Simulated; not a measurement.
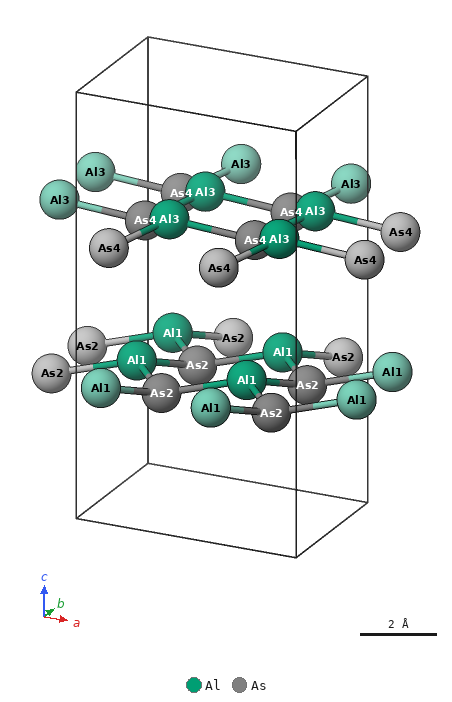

**Figure 1.** The structure (ball-and-stick view of the 2 × 2 repeat of the cell, with the vacuum cut short, seen slightly off an axis; neighbours outside the cell are drawn fainter; atoms are numbered from 1 in the order of the input). An atom can appear more than once, as a periodic image. Near neighbours in the periodic cell (some may lie outside the picture): Al has 3 As at 2.38 Å; As has 3 Al at 2.38 Å.

## AlAs: single-point calculation

- system: AlAs (slab, 4 atoms in the cell)
- method: DFT PBE+D3(BJ), scalar-relativistic, plane waves, PAW, PAW set soft_1, no spin polarisation

Figures and captions count atoms from 1; the log counts them from 0 in places.

Input file
```yaml
crystal:
  lattice:
    - [4.0381638309, 0.0, 0.0]
    - [-2.0190819154, 3.4971524622, 0.0]
    - [0.0, 0.0, 18.4172773539]
  atoms:
    - { symbol: Al, position: [0.3333333333, 0.6666666667, 0.2692384212] }
    - { symbol: As, position: [0.6666666667, 0.3333333333, 0.2443357894] }
    - { symbol: Al, position: [0.6666666667, 0.5555555556, 0.4906956213] }
    - { symbol: As, position: [0.3333333333, 0.8888888889, 0.4657929895] }
basis:
  ecutwfc: 420
kpoints:
  mp_grid: { grid: [9, 9, 1] }
hamiltonian:
  xc: pbe
  pseudopotentials: { kind: paw, paw: { folder: soft_1 } }
  dispersion: d3bj
scf:
  occupations: { method: gaussian, width: 0.05 }
output:
  forces: true
  eigenvalues: true
  write_density: true
  write_potential: true
  elf: true
  volumetric_format: npy
efield:
  axis: 3
  dipole_correction: true
  ramp_width: 0.04
```

Run on 1 thread of Arm Neoverse V2, 24 GiB of memory available, shared host.

Command:
```bash
dft run input.yaml --threads 1 --pin off --max-ram 3072MiB --backend cpu --events-out ev --progress --plain --runs-dir out
```

What the program printed
```
Engine: dft, aarch64-unknown-linux-gnu
Pseudopotentials: kind: paw
Pseudopotential: Al, paw, valence charge 3, recommended cutoff 420 eV (normal), [file]
Pseudopotential: As, paw, valence charge 15, recommended cutoff 420 eV (normal), [file]
Functional definition: PBE
  parameter kappa = 0.804
  parameter beta = 0.06672455060314922
  exchange = pbe_x(kappa = kappa, mu = beta*pi^2/3)
  correlation = pbe_c(beta = beta)
Crystal: 4 atoms, lattice volume = 260.090 Å³
Basis set: ecut = 420 eV, 5125 PW (Γ), exchange–correlation on 54×54×250 points (8 copies of the dense FFT grid, shifted against one another)
Bands: 22, of which v1, the nominal top of the filled ones, is band 18 counted from 1 (17 counted from 0)
Symmetry: 1 space group operations
Space group: P1 (ITA 1), of the structure as read, at distance tolerance 6.4e-5 Å
k-points: 41 of 81 (time reversal used)
Non-local potential: Al, projectors of the file, l = 0: 2, l = 1: 2, l = 2: 1
Non-local potential: As, projectors of the file, l = 0: 2, l = 1: 2, l = 2: 3, l = 3: 1
PAW form: soft (Blöchl's): semilocal exchange-correlation on the pseudo side does not see the compensation charge
PAW one-centre angular grid: Al, 110 points (default); XC on 64 Gauss nodes
PAW one-centre angular grid: As, 590 points (default); XC on 64 Gauss nodes
Initial density: superposition of atomic densities (neutral atoms: chi_scale 0, normalization atom)
Initial wavefunctions: pseudopotential atomic-orbital guess
Functional: x = pbe(κ = 0.804, μ = 0.2195149727645171), c = pbe(β = 0.06672455060314922)
SCF iter   1: F=—  HF=-10788.921425 eV  |F-HF|=—  |Δ(HF+E_count)|=         —  Δρ=2.53e-2  dr2=3.33e0  ethr=3.10e-3  p=-0.000 e·Å  D=-3.98e-7 V/Å  ΔV_dip=0.00 eV  dr2_dipole=3.17e-1  V_vac-E_F(+/−)=5.88/5.88 eV  ⟨swp⟩=7.3  Hψ=4857  notcnv=0
efield: sawtooth ramp at fractional position 0.8475 (placed from the atoms, in the widest stretch of the axis that holds none; the zero of the levels goes with the place), width 0.0400; the density the first Hamiltonian is built on has a dipole p = -0.000 e·Å; the dipole correction subtracts the counter field D = -3.98e-7 V/Å, which shifts the + side's vacuum level by +0.00 eV against the − side's; the planar-averaged density in the ramp window peaks in size at 1.8e-7 e/Å³
preconditioner: auto → Resta (q_TF=auto, 1.962 Å⁻¹)  ε∞=2.3  [insulator: Δε(μ)=1.725 eV  Ē_g=7.981 eV  σ=0.050 eV  W_gap=1.00  n_scr=40 (ndim 8)  ℏωp=9.2 eV  f_vac=0.524  D(μ)=0.00/eV (n_scr^D=0)  ε∞_Penn≈2.3  vacuum switching on, ρ_ref=4.6e-3 e/Å³]
SCF iter   2: F=—  HF=-10788.156298 eV  |F-HF|=—  |Δ(HF+E_count)|=   7.65e-1  Δρ=1.17e-2  dr2=5.60e-1  ethr=3.10e-3  p=0.217 e·Å  D=1.51e-1 V/Å  ΔV_dip=-2.78 eV  dr2_dipole=1.03e-1  V_vac-E_F(+/−)=3.58/6.35 eV  ⟨swp⟩=3.3  Hψ=1859  notcnv=0
SCF iter   3: F=—  HF=-10788.056731 eV  |F-HF|=—  |Δ(HF+E_count)|=   9.96e-2  Δρ=6.19e-3  dr2=1.98e-1  ethr=1.56e-3  p=0.085 e·Å  D=5.92e-2 V/Å  ΔV_dip=-1.09 eV  dr2_dipole=4.64e-2  V_vac-E_F(+/−)=4.16/5.25 eV  ⟨swp⟩=3.1  Hψ=1646  notcnv=0
SCF iter   4: F=—  HF=-10788.021371 eV  |F-HF|=—  |Δ(HF+E_count)|=   3.54e-2  Δρ=1.40e-3  dr2=7.26e-3  ethr=5.51e-4  p=0.149 e·Å  D=1.04e-1 V/Å  ΔV_dip=-1.91 eV  dr2_dipole=1.43e-3  V_vac-E_F(+/−)=3.45/5.36 eV  ⟨swp⟩=3.2  Hψ=1545  notcnv=0
SCF iter   5: F=—  HF=-10788.022706 eV  |F-HF|=—  |Δ(HF+E_count)|=   1.34e-3  Δρ=4.83e-4  dr2=8.41e-4  ethr=2.02e-5  p=0.139 e·Å  D=9.64e-2 V/Å  ΔV_dip=-1.78 eV  dr2_dipole=1.79e-5  V_vac-E_F(+/−)=3.45/5.23 eV  ⟨swp⟩=2.0  Hψ=1762  notcnv=0
SCF iter   6: F=—  HF=-10788.023036 eV  |F-HF|=—  |Δ(HF+E_count)|=   3.29e-4  Δρ=1.78e-4  dr2=1.19e-4  ethr=2.34e-6  p=0.139 e·Å  D=9.70e-2 V/Å  ΔV_dip=-1.79 eV  dr2_dipole=3.05e-6  V_vac-E_F(+/−)=3.44/5.23 eV  ⟨swp⟩=2.0  Hψ=1640  notcnv=0
SCF iter   7: F=—  HF=-10788.023168 eV  |F-HF|=—  |Δ(HF+E_count)|=   1.33e-4  Δρ=6.15e-5  dr2=4.94e-5  ethr=3.30e-7  p=0.140 e·Å  D=9.77e-2 V/Å  ΔV_dip=-1.80 eV  dr2_dipole=5.86e-7  V_vac-E_F(+/−)=3.42/5.21 eV  ⟨swp⟩=2.1  Hψ=1245  notcnv=0
SCF iter   8: F=—  HF=-10788.023100 eV  |F-HF|=—  |Δ(HF+E_count)|=   6.87e-5  Δρ=1.95e-5  dr2=1.39e-6  ethr=1.37e-7  p=0.140 e·Å  D=9.76e-2 V/Å  ΔV_dip=-1.80 eV  dr2_dipole=1.66e-7  V_vac-E_F(+/−)=3.42/5.21 eV  ⟨swp⟩=2.0  Hψ=1418  notcnv=0
SCF iter   9: F=-10788.023101 eV  HF=-10788.023101 eV  |F-HF|=3.52e-8  |Δ(HF+E_count)|=   1.25e-6  Δρ=3.67e-6  dr2=9.91e-8  ethr=2.78e-10  p=0.140 e·Å  D=9.75e-2 V/Å  ΔV_dip=-1.80 eV  dr2_dipole=3.29e-8  V_vac-E_F(+/−)=3.42/5.21 eV  ⟨swp⟩=10.2  Hψ=7434  notcnv=0
SCF 1 converged in 9 iterations: F = -10788.023101 eV  dr2 = 9.91e-8
  greatest PAW one-centre occupation: 0.999 electrons in one spin orbital (limit 2), on the As atom at site 3 (counted from 0), in its partial waves of l = 2
SCF converged after 9 iterations
Free energy (F): -10788.023101 eV
Harris-Foulkes:  -10788.023101 eV  (|F-HF|=3.52e-8)
Internal energy: -10788.023101 eV  (E = F + TS)
E sigma→0 (E₀):  -10788.023101 eV
Fermi energy:    -0.397144 eV
Dipole field:    D = 0.097715 V/Å  (p = 0.140450 e·Å, saw-weighted, corrected)
Work function:   Φ+ = 3.4152 eV   Φ− = 5.2148 eV
Levels:          The Fermi level and band energies are counted from a zero that moves with the ramp; work functions are not
--- Per-component energies (eV) ---
  E_band       = -798.193169
  E_kinetic    = 237.092164
  E_local      = -14536.934606  (includes V_loc(G=0)·N_el)
  E_nonlocal   = -766.065442
  E_hartree    = 7350.526744
  E_xc         = -213.662339
  E_vxc        = -202.280411  (∫ρ·V_xc dr)
  E_paw        = -4965.735923  (= ΣΔE_a)
  E_vpaw       = -231.592972  (= ΣTr[D̂ρ^β])
  E_aug_tail   = -0.000016  (compensation charges beyond the density's cutoff)
  E_efield     = 0.006862  (sawtooth field / dipole correction)
  E_vefield    = 0.551513  (∫n·V_field dr)
  E_ewald      = 2107.478666
  E_disp       = -0.729210  (pairwise vdW)
  E_smearing   = -0.000000  (= −TS)
  E_closure    = 0.000000  (closes the sum)
  Σ components = -10788.023101   (vs F -10788.023101, Δ=0.00e0)
--- Forces (eV/Å), atoms counted from 1 ---
  atom   1  Al    -0.03210168     0.01913918     0.19899661
  atom   2  As     0.01195888     0.06293393    -0.00430937
  atom   3  Al     0.02268507     0.00706605    -0.07702489
  atom   4  As    -0.00253609    -0.08914555    -0.11769320
  max |Σ_I F_I| component: 3.09e-5 eV/Å
--- Band table (eV; the first three rows and the last of 41) ---
  k-point 0: bands = ["-36.0246", "-36.0242", "-35.9952", "-35.9940", "-35.9930", "-35.0128", "-35.0120", "-34.9740", "-34.9727", "-34.9707", "-12.7030", "-11.6884", "-4.1914", "-2.6108", "-2.3502", "-2.3407", "-1.3505", "-1.3436", "0.0737", "1.0634", "1.9959", "2.9610"]
  k-point 1: bands = ["-36.0246", "-36.0240", "-35.9952", "-35.9939", "-35.9931", "-35.0126", "-35.0120", "-34.9740", "-34.9727", "-34.9707", "-12.6042", "-11.5897", "-4.1225", "-3.3083", "-2.5315", "-2.4973", "-2.1100", "-1.5186", "0.6938", "1.7192", "2.2041", "2.8880"]
  k-point 2: bands = ["-36.0246", "-36.0237", "-35.9950", "-35.9939", "-35.9931", "-35.0123", "-35.0120", "-34.9740", "-34.9728", "-34.9705", "-12.3272", "-11.3132", "-4.8449", "-4.0035", "-3.3819", "-2.8829", "-2.0066", "-1.8837", "1.0023", "1.7418", "2.1872", "3.3699"]
  k-point 40: bands = ["-36.0246", "-36.0232", "-35.9949", "-35.9937", "-35.9933", "-35.0128", "-35.0110", "-34.9740", "-34.9730", "-34.9701", "-11.7213", "-10.7072", "-6.4906", "-5.5177", "-3.8058", "-2.8206", "-2.6537", "-1.2211", "0.5878", "1.4740", "2.0479", "2.5591"]
```

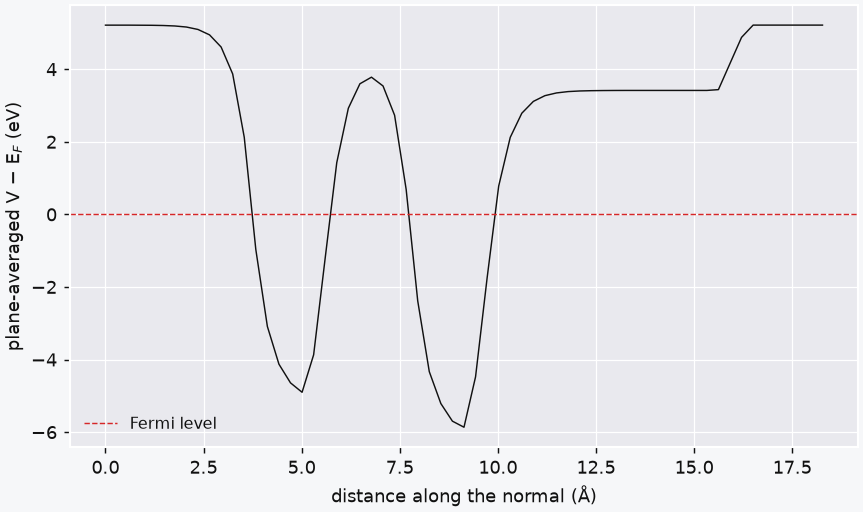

**Figure 2.** Plane average of the electrostatic potential energy of an electron across the cell, from the Fermi level. The vacuum level lies 3.42 eV above the Fermi level on the upper side and 5.21 eV on the lower.

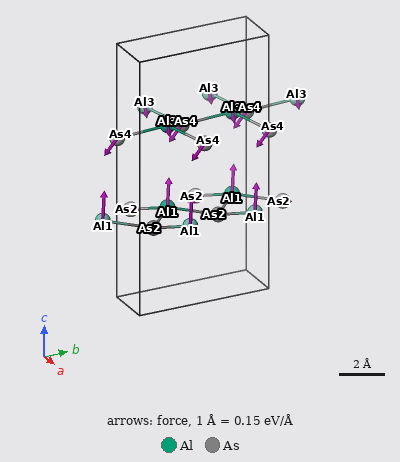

**Figure 3.** Forces on the atoms as pink arrows (ball-and-stick view of the 1 × 2 repeat of the cell, with the vacuum cut short, seen slightly off an axis; neighbours outside the cell are drawn fainter; atoms are numbered from 1 in the order of the input). The largest act on Al1 (0.20 eV/Å); As4 (0.15 eV/Å); Al3 (0.08 eV/Å); As2 (0.06 eV/Å). The geometry is not a stationary point of this energy.

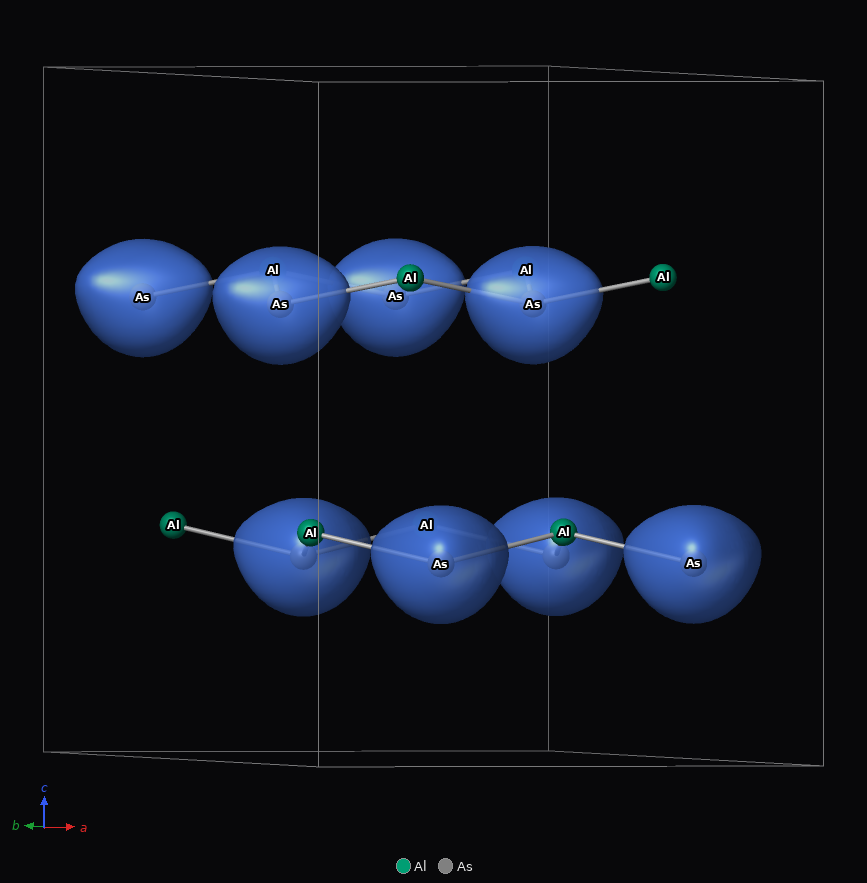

**Figure 4.** Isosurface of the valence electron density at 0.5 e/Å³ (blue), seen at an oblique angle. Sticks mark near contacts. At this value the density breaks into separate islands; it holds about 65 % of the electrons treated as valence. It is pinched off along the Al–As (2.38 Å) contacts. On the grid the lowest density along these lines, outside the cores, is 0.41 e/Å³ (Al–As, 2.38 Å). The fields are those of the smooth PAW valence density.

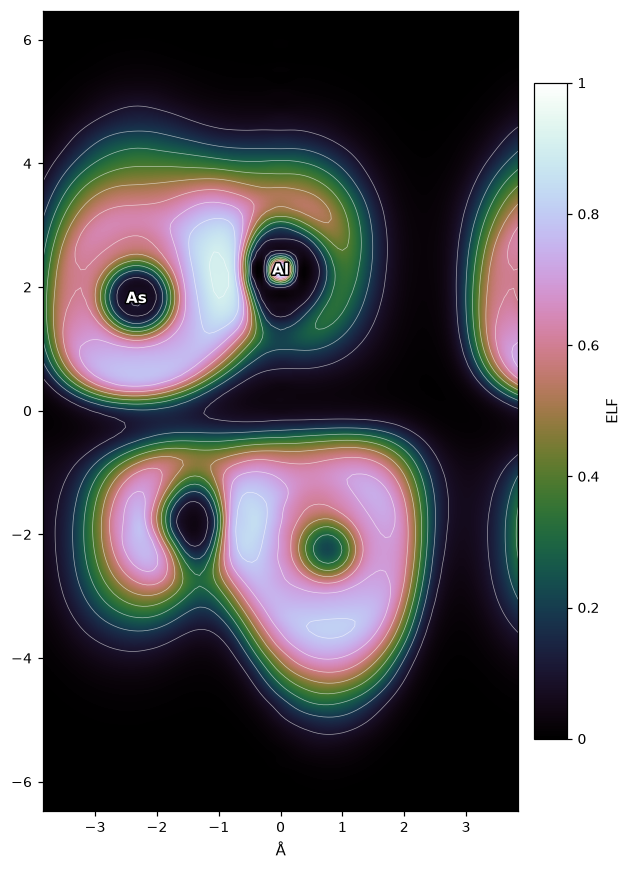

**Figure 5.** Electron localisation function on the (110) plane of the calculation cell, a cut from vacuum to vacuum. Atoms in the plane: Al and As. Al–As (2.38 Å): the ELF peaks at about 0.90 between the atoms (localised, shared-pair bonding).

Summary

```csv
quantity,value
outcome,converged
electrons treated,36
free energy,−10788.0231 eV
"work function, top face",3.42 eV
"work function, bottom face",5.21 eV
Fermi energy,−0.397 eV
gap on the k-point mesh,0.94 eV
work function (upper face),3.42 eV
largest force (length of the vector),0.202 eV/Å
wall time,29 s
peak memory,0.48 GiB
```
